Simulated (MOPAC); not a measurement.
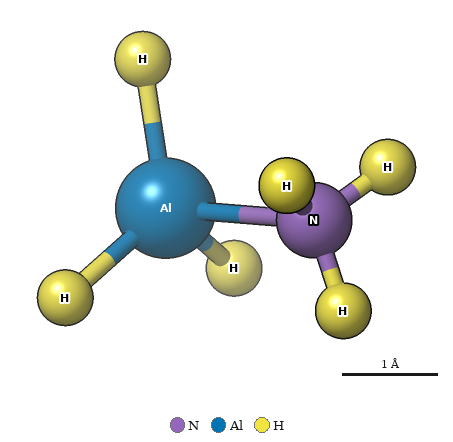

Fig. 1: The input geometry (ball-and-stick view, seen at a tilt). Sticks mark near contacts.

**Geometry relaxation, with input and output: AlNH6**

AlNH6, SMILES [NH3+][AlH3-], computed with PM6-D3, closed shell, dispersion D3 (MOPAC 23.2.5).

The atoms were displaced at random from an optimised geometry.

### The program's output
```
MOPAC v23.2.5
PM6-D3 CALCULATION RESULTS

 *  PM6-D3     - CORRECT DISPERSION USING D3 METHOD
 *
 *
 *
 *                 CHARGE ON SYSTEM = 0
 *
 *
 *
 *  EF         - USE EF ROUTINE FOR MINIMUM SEARCH
 *  THREADS=1  - MULTI-THREADING NOT USED
 *  CYCLES=    - DO A MAXIMUM OF 300 STEPS
 *  GNORM      - EXIT WHEN GRADIENT NORM DROPS BELOW 0.010
 *  AUX        - OUTPUT AUXILIARY INFORMATION
 *  DISP       - PRINT DISPERSION AND HYDROGEN BOND ENERGIES
 *  BONDS      - FINAL BOND-ORDER MATRIX TO BE PRINTED
 *  MULLIK     - THE MULLIKEN ANALYSIS TO BE PERFORMED
PM6-D3 EF CYCLES=300 CHARGE=0 GNORM=0.01 BONDS DISP MULLIK THREADS=1 AUX(PRECISION=6)
 AlH6N

   ATOM   CHEMICAL          X               Y               Z
  NUMBER   SYMBOL      (ANGSTROMS)     (ANGSTROMS)     (ANGSTROMS)

     1       N         -0.29055500  *  -0.09285700  *  -0.96715300  *
     2      Al          0.31966700  *   0.08284800  *   1.01314800  *
     3       H          0.22200900  *   0.54534700  *  -1.55322300  *
     4       H         -1.28194600  *   0.08644500  *  -1.04624600  *
     5       H         -0.11792900  *  -1.03594600  *  -1.28455500  *
     6       H         -0.04895000  *   1.61635200  *   1.25707000  *
     7       H          1.87097400  *  -0.23328300  *   0.83297500  *
     8       H         -0.59226800  *  -1.03240200  *   1.67581800  *

          CARTESIAN COORDINATES

    NO.       ATOM           X           Y           Z

     1         N         -0.2906     -0.0929     -0.9672
     2        Al          0.3197      0.0828      1.0131
     3         H          0.2220      0.5453     -1.5532
     4         H         -1.2819      0.0864     -1.0462
     5         H         -0.1179     -1.0359     -1.2846
     6         H         -0.0490      1.6164      1.2571
     7         H          1.8710     -0.2333      0.8330
     8         H         -0.5923     -1.0324      1.6758

           Empirical Formula: H6 N Al  =     8 atoms

      MOLECULAR POINT GROUP   :   Cs

      RHF CALCULATION, NO. OF DOUBLY OCCUPIED LEVELS = 7

          Geometry optimization using EF

          DIAGONAL MATRIX USED AS START HESSIAN
```

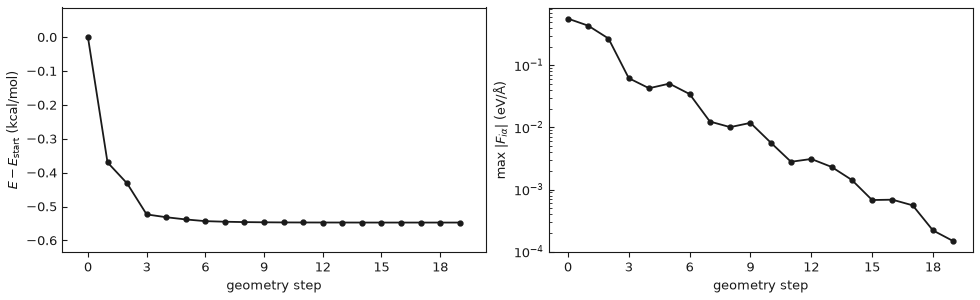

Fig. 2: Progress of the relaxation, step by step (steps are counted from 0).

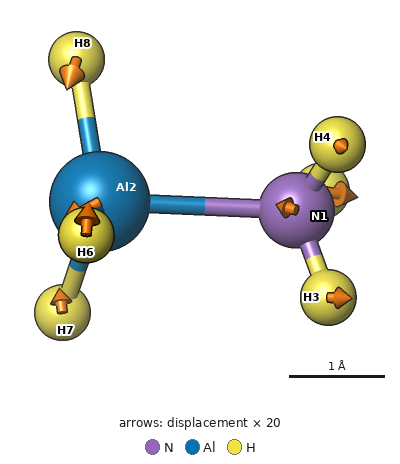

Fig. 3: The starting structure with the displacements as orange arrows, magnified 20 times (ball-and-stick view, seen at a tilt). The two geometries are laid on each other by the best rigid fit. After 19 geometry steps the energy has fallen by 0.55 kcal/mol. Largest force component: 0.56 eV/Å at the start, 0.00015 eV/Å at the end. The largest move after the best rigid fit is that of Al2, 0.024 Å. Largest moves by element: Al 0.024 Å, H 0.023 Å, N 0.013 Å. Among the contacts that change: Al2–H6 1.596 → 1.576 Å, Al2–H7 1.593 → 1.576 Å, N1–H3 1.007 → 1.022 Å, N1–Al2 2.080 → 2.089 Å. Among the angles that change: H3–N1–H4 110.0° → 107.7°, H6–Al2–H7 115.6° → 117.7°, Al2–N1–H5 109.1° → 111.2°. (Atoms are counted from 1 in the order of the input.)

```
 CYCLE:     1 TIME:   0.008 TIME LEFT:  2.00D  GRAD.:    27.770 HEAT:  67.80752
 CYCLE:     2 TIME:   0.000 TIME LEFT:  2.00D  GRAD.:    16.265 HEAT:  67.43776
 CYCLE:     3 TIME:   0.000 TIME LEFT:  2.00D  GRAD.:    12.277 HEAT:  67.37590
 CYCLE:     4 TIME:   0.008 TIME LEFT:  2.00D  GRAD.:     3.128 HEAT:  67.28420
 CYCLE:     5 TIME:   0.000 TIME LEFT:  2.00D  GRAD.:     2.316 HEAT:  67.27589
 CYCLE:     6 TIME:   0.000 TIME LEFT:  2.00D  GRAD.:     2.451 HEAT:  67.26935
 CYCLE:     7 TIME:   0.000 TIME LEFT:  2.00D  GRAD.:     1.422 HEAT:  67.26434
 CYCLE:     8 TIME:   0.000 TIME LEFT:  2.00D  GRAD.:     0.647 HEAT:  67.26258
 CYCLE:     9 TIME:   0.008 TIME LEFT:  2.00D  GRAD.:     0.630 HEAT:  67.26150
 CYCLE:    10 TIME:   0.000 TIME LEFT:  2.00D  GRAD.:     0.508 HEAT:  67.26091
 CYCLE:    11 TIME:   0.000 TIME LEFT:  2.00D  GRAD.:     0.237 HEAT:  67.26054
 CYCLE:    12 TIME:   0.008 TIME LEFT:  2.00D  GRAD.:     0.155 HEAT:  67.26039
 CYCLE:    13 TIME:   0.000 TIME LEFT:  2.00D  GRAD.:     0.151 HEAT:  67.26031
 CYCLE:    14 TIME:   0.000 TIME LEFT:  2.00D  GRAD.:     0.124 HEAT:  67.26023
 CYCLE:    15 TIME:   0.000 TIME LEFT:  2.00D  GRAD.:     0.075 HEAT:  67.26017
 CYCLE:    16 TIME:   0.000 TIME LEFT:  2.00D  GRAD.:     0.035 HEAT:  67.26016
 CYCLE:    17 TIME:   0.008 TIME LEFT:  2.00D  GRAD.:     0.024 HEAT:  67.26015
 CYCLE:    18 TIME:   0.000 TIME LEFT:  2.00D  GRAD.:     0.018 HEAT:  67.26015
 CYCLE:    19 TIME:   0.000 TIME LEFT:  2.00D  GRAD.:     0.012 HEAT:  67.26015
 CYCLE:    20 TIME:   0.000 TIME LEFT:  2.00D  GRAD.:     0.009 HEAT:  67.26015

     GRADIENT =  0.00859 IS LESS THAN CUTOFF =  0.01000

 -------------------------------------------------------------------------------
 PM6-D3 EF CYCLES=300 CHARGE=0 GNORM=0.01 BONDS DISP MULLIK THREADS=1 AUX(PRECISION=6)
 AlH6N

     GEOMETRY OPTIMISED USING EIGENVECTOR FOLLOWING (EF).
     SCF FIELD WAS ACHIEVED

                              PM6-D3 CALCULATION

          FINAL HEAT OF FORMATION =         67.26015 KCAL/MOL =     281.41647 KJ/MOL

          TOTAL ENERGY            =      -7136.11101 KCAL/MOL = ELECTRONIC ENERGY + CORE-CORE REPULSION
          ENERGY OF ATOMS         =       7204.08086 KCAL/MOL
                              SUM =         67.96985 KCAL/MOL
          DISPERSION ENERGY       =         -0.70970 KCAL/MOL
                              SUM =         67.26015 KCAL/MOL = FINAL HEAT OF FORMATION

          TOTAL ENERGY            =       -309.45106 EV
          ELECTRONIC ENERGY       =       -822.59860 EV
          CORE-CORE REPULSION     =        513.14754 EV
          COSMO AREA              =         95.28 SQUARE ANGSTROMS
          COSMO VOLUME            =         80.20 CUBIC ANGSTROMS

          GRADIENT NORM           =          0.00859          =       0.00304 PER ATOM
          IONIZATION POTENTIAL    =         10.490890 EV
          HOMO LUMO ENERGIES (EV) =        -10.491  1.903
          NO. OF FILLED LEVELS    =          7
          MOLECULAR WEIGHT        =         47.0356         POINT GROUP:  C3v

          MOLECULAR DIMENSIONS (Angstroms)

            Atom       Atom       Distance
            H     6    H     5     3.68651
            H     4    H     7     3.51120
            H     3    H     8     3.41409

          SCF CALCULATIONS        =         22

          WALL-CLOCK TIME         =      0.055 SECONDS
          COMPUTATION TIME        =      0.056 SECONDS

   ATOM   CHEMICAL          X               Y               Z
  NUMBER   SYMBOL      (ANGSTROMS)     (ANGSTROMS)     (ANGSTROMS)

     1       N         -0.28962347  *  -0.09884272  *  -0.96368444  *
     2      Al          0.32843101  *   0.08917197  *   1.02342675  *
     3       H          0.21254321  *   0.55237252  *  -1.56969589  *
     4       H         -1.28811073  *   0.09446705  *  -1.05931487  *
     5       H         -0.12082880  *  -1.04320039  *  -1.31465361  *
     6       H         -0.06623611  *   1.59691045  *   1.25774228  *
     7       H          1.85644612  *  -0.24727105  *   0.83396130  *
     8       H         -0.59074110  *  -1.01717175  *   1.66768746  *

                             CARTESIAN COORDINATES

   1    N       -0.289623471    -0.098842720    -0.963684438
   2   Al        0.328431010     0.089171967     1.023426750
   3    H        0.212543214     0.552372519    -1.569695886
   4    H       -1.288110730     0.094467047    -1.059314872
   5    H       -0.120828801    -1.043200385    -1.314653608
   6    H       -0.066236111     1.596910448     1.257742278
   7    H        1.856446117    -0.247271045     0.833961295
   8    H       -0.590741096    -1.017171749     1.667687457

           Empirical Formula: H6 N Al  =     8 atoms

      MOLECULAR POINT GROUP   :   C3v

                  EIGENVALUES
 -32.86115 -17.87787 -17.87771 -15.04290 -12.48594 -10.49124 -10.49089   1.90296
   4.21413   5.15352   5.15361   5.50475   6.61364   6.61402 118.88751 118.88757
 119.31946 119.69064 119.69074

              NET ATOMIC CHARGES AND DIPOLE CONTRIBUTIONS

  ATOM NO.   TYPE          CHARGE      No. of ELECS.   s-Pop       p-Pop       d-Pop
    1          N          -0.376017        5.3760     1.47259     3.90343
    2         Al           0.053069        2.9469     1.05439     1.86303     0.02951
    3          H           0.221432        0.7786     0.77857
    4          H           0.221430        0.7786     0.77857
    5          H           0.221429        0.7786     0.77857
    6          H          -0.113766        1.1138     1.11377
    7          H          -0.113775        1.1138     1.11378
    8          H          -0.113802        1.1138     1.11380
 DIPOLE           X         Y         Z       TOTAL
 POINT-CHG.    -1.321    -0.402    -4.248     4.466
 HYBRID        -0.323    -0.098    -1.037     1.090
 SUM           -1.644    -0.500    -5.284     5.557

          ATOMIC ORBITAL ELECTRON POPULATIONS

     Atom    s        px        py        pz      x^2-y^2     xz        z^2       yz        xy
    1  N   1.47259   1.21445   1.18644   1.50254
    2 Al   1.05439   0.74842   0.78957   0.32505   0.00712   0.00444   0.00924   0.00365   0.00507
    3  H   0.77857
    4  H   0.77857
    5  H   0.77857
    6  H   1.11377
    7  H   1.11378
    8  H   1.11380

          BONDING CONTRIBUTION OF EACH M.O.

  1.5854  1.9662  1.9661  1.5497  1.4246  2.0218  2.0218 -1.5204 -1.3072 -1.8838
 -1.8838 -2.1777 -1.8319 -1.8319 -0.0063 -0.0063 -0.0401 -0.0231 -0.0231

            (VALENCIES)   BOND ORDERS

     1  N     (3.326)     3  H 0.943     4  H 0.943     5  H 0.943     2 Al 0.488

     2 Al     (3.395)     6  H 0.966     7  H 0.966     8  H 0.966     1  N 0.488

     3  H     (0.951)     1  N 0.943

     4  H     (0.951)     1  N 0.943

     5  H     (0.951)     1  N 0.943

     6  H     (0.987)     2 Al 0.966

     7  H     (0.987)     2 Al 0.966

     8  H     (0.987)     2 Al 0.966

           MULLIKEN POPULATION ANALYSIS

        MULLIKEN POPULATIONS AND CHARGES

      NO.  ATOM   POPULATION      CHARGE
        1    N     5.666451     -0.666451
        2   Al     2.452239      0.547761
        3    H     0.736736      0.263264
        4    H     0.736745      0.263255
        5    H     0.736748      0.263252
        6    H     1.223673     -0.223673
        7    H     1.223685     -0.223685
        8    H     1.223723     -0.223723

          Chemical-Potential Equalization

          Energy                    =                  NaN   kcal/mol
          Pot(1)                    =                  NaN   eV
          Dipole correction(1)      =                  NaN   au

 *                    *
 * JOB ENDED NORMALLY *
 *                    *

 TOTAL JOB TIME:             0.05 SECONDS

 == MOPAC DONE ==
```

### Trajectory as extended XYZ (Å, eV, eV/Å), 13 of the 20 frames kept, from step=0 to step=19
```
8
Properties=species:S:1:pos:R:3:forces:R:3 step=0 energy=2.94041
N    -0.2906   -0.0929   -0.9672    0.0779  -0.1671   0.5641
Al    0.3197    0.0828    1.0131    0.2722   0.3024   0.2808
H     0.2220    0.5453   -1.5532    0.0937   0.2605  -0.3025
H    -1.2819    0.0864   -1.0462   -0.2715   0.1480  -0.1420
H    -0.1179   -1.0359   -1.2846    0.0586  -0.3040  -0.2353
H    -0.0490    1.6164    1.2571    0.0279  -0.4454  -0.0585
H     1.8710   -0.2333    0.8330   -0.3835   0.0158   0.0217
H    -0.5923   -1.0324    1.6758    0.1247   0.1897  -0.1283
8
Properties=species:S:1:pos:R:3:forces:R:3 step=2 energy=2.92170
N    -0.2922   -0.0994   -0.9701    0.0036  -0.0228   0.2351
Al    0.3262    0.0898    1.0302    0.1593  -0.1700  -0.2130
H     0.2191    0.5524   -1.5638   -0.0290  -0.0033  -0.0718
H    -1.2922    0.0961   -1.0593    0.0774  -0.0172  -0.0553
H    -0.1190   -1.0477   -1.3083   -0.0299   0.0503  -0.0467
H    -0.0498    1.5912    1.2517   -0.1191   0.2697   0.0693
H     1.8552   -0.2349    0.8267    0.0044  -0.0414   0.0146
H    -0.5889   -1.0218    1.6575   -0.0668  -0.0653   0.0679
8
Properties=species:S:1:pos:R:3:forces:R:3 step=3 energy=2.91772
N    -0.2912   -0.0988   -0.9628   -0.0151  -0.0271   0.0317
Al    0.3262    0.0877    1.0228   -0.0107   0.0621   0.0138
H     0.2181    0.5503   -1.5629   -0.0075   0.0230  -0.0415
H    -1.2904    0.0951   -1.0636    0.0462  -0.0028   0.0003
H    -0.1192   -1.0446   -1.3089   -0.0157   0.0053  -0.0166
H    -0.0525    1.6007    1.2571   -0.0412  -0.0330   0.0098
H     1.8553   -0.2350    0.8313    0.0411  -0.0472  -0.0052
H    -0.5904   -1.0233    1.6625    0.0028   0.0197   0.0076
8
Properties=species:S:1:pos:R:3:forces:R:3 step=5 energy=2.91708
N    -0.2908   -0.0994   -0.9628    0.0440  -0.0207  -0.0370
Al    0.3264    0.0896    1.0237    0.0507  -0.0247  -0.0050
H     0.2161    0.5503   -1.5676   -0.0176  -0.0011   0.0062
H    -1.2880    0.0940   -1.0639   -0.0121   0.0063   0.0046
H    -0.1202   -1.0447   -1.3144   -0.0106   0.0256   0.0216
H    -0.0562    1.5988    1.2621   -0.0348   0.0116   0.0044
H     1.8566   -0.2407    0.8304   -0.0240  -0.0156   0.0035
H    -0.5902   -1.0213    1.6646    0.0044   0.0187   0.0016
8
Properties=species:S:1:pos:R:3:forces:R:3 step=6 energy=2.91686
N    -0.2902   -0.1002   -0.9641    0.0140   0.0273  -0.0125
Al    0.3272    0.0902    1.0243    0.0344  -0.0100  -0.0167
H     0.2141    0.5505   -1.5699   -0.0046  -0.0058   0.0087
H    -1.2877    0.0939   -1.0640   -0.0083   0.0008   0.0091
H    -0.1212   -1.0441   -1.3156    0.0030  -0.0069   0.0108
H    -0.0598    1.5984    1.2658   -0.0185   0.0014  -0.0073
H     1.8559   -0.2440    0.8305   -0.0124  -0.0060   0.0019
H    -0.5899   -1.0188    1.6658   -0.0077  -0.0008   0.0058
8
Properties=species:S:1:pos:R:3:forces:R:3 step=8 energy=2.91674
N    -0.2895   -0.0991   -0.9643   -0.0089  -0.0070   0.0101
Al    0.3278    0.0898    1.0235    0.0033   0.0088  -0.0003
H     0.2131    0.5508   -1.5710    0.0031   0.0021  -0.0024
H    -1.2879    0.0935   -1.0615   -0.0006   0.0056   0.0024
H    -0.1211   -1.0445   -1.3133    0.0057   0.0048   0.0003
H    -0.0634    1.5975    1.2647   -0.0054  -0.0059  -0.0093
H     1.8553   -0.2462    0.8317    0.0093  -0.0042  -0.0016
H    -0.5902   -1.0175    1.6670   -0.0064  -0.0041   0.0008
8
Properties=species:S:1:pos:R:3:forces:R:3 step=10 energy=2.91669
N    -0.2895   -0.0986   -0.9637   -0.0011  -0.0057   0.0013
Al    0.3281    0.0895    1.0233    0.0006   0.0003   0.0028
H     0.2129    0.5513   -1.5709   -0.0011   0.0010   0.0022
H    -1.2880    0.0941   -1.0597   -0.0004   0.0023  -0.0015
H    -0.1204   -1.0439   -1.3124   -0.0006   0.0013  -0.0038
H    -0.0656    1.5969    1.2608   -0.0010   0.0009  -0.0023
H     1.8557   -0.2474    0.8322    0.0047  -0.0002   0.0009
H    -0.5907   -1.0176    1.6666   -0.0010   0.0001   0.0002
8
Properties=species:S:1:pos:R:3:forces:R:3 step=11 energy=2.91669
N    -0.2895   -0.0987   -0.9635    0.0007  -0.0016  -0.0017
Al    0.3283    0.0895    1.0234    0.0008  -0.0028   0.0007
H     0.2129    0.5514   -1.5704   -0.0005   0.0018   0.0018
H    -1.2880    0.0944   -1.0597    0.0002  -0.0006  -0.0007
H    -0.1203   -1.0436   -1.3130   -0.0027  -0.0002  -0.0022
H    -0.0660    1.5969    1.2597   -0.0002   0.0011  -0.0006
H     1.8559   -0.2475    0.8323    0.0014   0.0010   0.0019
H    -0.5908   -1.0177    1.6665    0.0003   0.0012   0.0009
8
Properties=species:S:1:pos:R:3:forces:R:3 step=13 energy=2.91668
N    -0.2897   -0.0989   -0.9636    0.0023   0.0012  -0.0012
Al    0.3284    0.0894    1.0235   -0.0010  -0.0015  -0.0011
H     0.2128    0.5520   -1.5697    0.0000   0.0010  -0.0003
H    -1.2881    0.0946   -1.0597   -0.0003  -0.0016   0.0003
H    -0.1206   -1.0434   -1.3141   -0.0022   0.0003   0.0002
H    -0.0662    1.5970    1.2586    0.0007  -0.0012  -0.0004
H     1.8562   -0.2474    0.8330   -0.0001   0.0009   0.0014
H    -0.5908   -1.0174    1.6670    0.0006   0.0009   0.0010
8
Properties=species:S:1:pos:R:3:forces:R:3 step=14 energy=2.91668
N    -0.2897   -0.0989   -0.9637    0.0014   0.0010  -0.0002
Al    0.3285    0.0893    1.0235   -0.0012  -0.0004  -0.0007
H     0.2127    0.5523   -1.5695   -0.0003   0.0002  -0.0009
H    -1.2881    0.0945   -1.0596   -0.0001  -0.0007   0.0004
H    -0.1208   -1.0433   -1.3146   -0.0007   0.0004   0.0004
H    -0.0663    1.5970    1.2581    0.0007  -0.0011  -0.0003
H     1.8564   -0.2473    0.8335   -0.0002   0.0004   0.0007
H    -0.5908   -1.0172    1.6674    0.0004   0.0002   0.0005
8
Properties=species:S:1:pos:R:3:forces:R:3 step=16 energy=2.91668
N    -0.2896   -0.0989   -0.9637    0.0001   0.0000   0.0000
Al    0.3284    0.0892    1.0234   -0.0003   0.0001   0.0002
H     0.2126    0.5524   -1.5696   -0.0007  -0.0002  -0.0002
H    -1.2881    0.0944   -1.0594    0.0002   0.0003   0.0000
H    -0.1209   -1.0432   -1.3147    0.0003   0.0000   0.0000
H    -0.0663    1.5969    1.2578    0.0003   0.0001  -0.0001
H     1.8564   -0.2473    0.8338    0.0000  -0.0001   0.0002
H    -0.5908   -1.0171    1.6677    0.0001  -0.0002  -0.0001
8
Properties=species:S:1:pos:R:3:forces:R:3 step=17 energy=2.91668
N    -0.2896   -0.0988   -0.9637    0.0000  -0.0001   0.0000
Al    0.3284    0.0892    1.0234    0.0000   0.0001   0.0001
H     0.2126    0.5524   -1.5696   -0.0006  -0.0001   0.0000
H    -1.2881    0.0944   -1.0593    0.0001   0.0002   0.0000
H    -0.1208   -1.0432   -1.3146    0.0002  -0.0001  -0.0001
H    -0.0663    1.5969    1.2578    0.0002   0.0002   0.0000
H     1.8564   -0.2473    0.8339    0.0000  -0.0001   0.0001
H    -0.5908   -1.0171    1.6677    0.0001  -0.0001  -0.0001
8
Properties=species:S:1:pos:R:3:forces:R:3 step=19 energy=2.91668
N    -0.2896   -0.0988   -0.9637    0.0000   0.0000   0.0000
Al    0.3284    0.0892    1.0234    0.0001   0.0001   0.0000
H     0.2125    0.5524   -1.5697   -0.0001   0.0001   0.0001
H    -1.2881    0.0945   -1.0593   -0.0001  -0.0001   0.0000
H    -0.1208   -1.0432   -1.3147    0.0000   0.0000   0.0000
H    -0.0662    1.5969    1.2577    0.0001   0.0001   0.0000
H     1.8564   -0.2473    0.8340    0.0000  -0.0001   0.0001
H    -0.5907   -1.0172    1.6677   -0.0001   0.0000  -0.0001
```

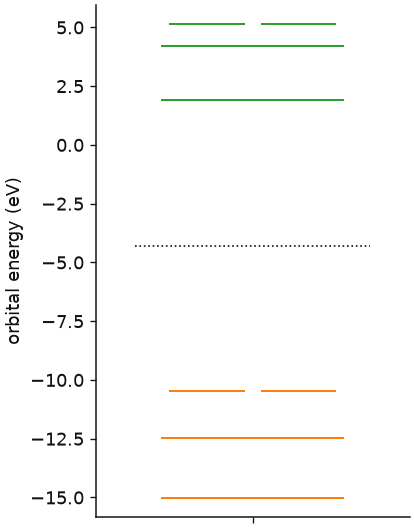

Fig. 4: Orbital energies near the frontier; the dotted line parts filled from empty levels, and levels within 0.02 eV of each other stand side by side. Highest filled −10.49 eV, lowest empty 1.90 eV, 12.39 eV apart.

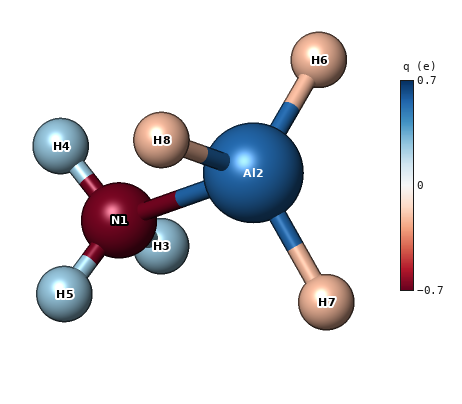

Fig. 5: Mulliken charges, as the colour of each atom (ball-and-stick view, seen at a tilt; atoms are numbered from 1 in the order of the input). By element: N −0.67, Al +0.55 and H −0.22 to +0.26 e.

This output came from the following input.

### Input (input.mop)
```
PM6-D3 EF CYCLES=300 CHARGE=0 GNORM=0.01 BONDS DISP MULLIK THREADS=1 AUX(PRECISION=6)
AlH6N

N     -0.290555 +1    -0.092857 +1    -0.967153 +1
Al     0.319667 +1     0.082848 +1     1.013148 +1
H      0.222009 +1     0.545347 +1    -1.553223 +1
H     -1.281946 +1     0.086445 +1    -1.046246 +1
H     -0.117929 +1    -1.035946 +1    -1.284555 +1
H     -0.048950 +1     1.616352 +1     1.257070 +1
H      1.870974 +1    -0.233283 +1     0.832975 +1
H     -0.592268 +1    -1.032402 +1     1.675818 +1
```

Launch command:
```bash
mopac input.mop
```

### Summary

| quantity | value |
| --- | --- |
| outcome | converged |
| total energy | −11.372117 hartree |
| dispersion energy | −0.001131 hartree |
| heat of formation | 67.26 kcal/mol |
| basis functions | 19 |
| largest force | 0.000 eV/Å |
| HOMO | −10.49 eV |
| LUMO | 1.90 eV |
| dipole moment | 5.56 D |
| hardware | 1 thread of Arm Neoverse N1, 98 GiB of memory available, shared host |
| peak memory | 0.072 GiB |

MOPAC's energies along a path are heats of formation.
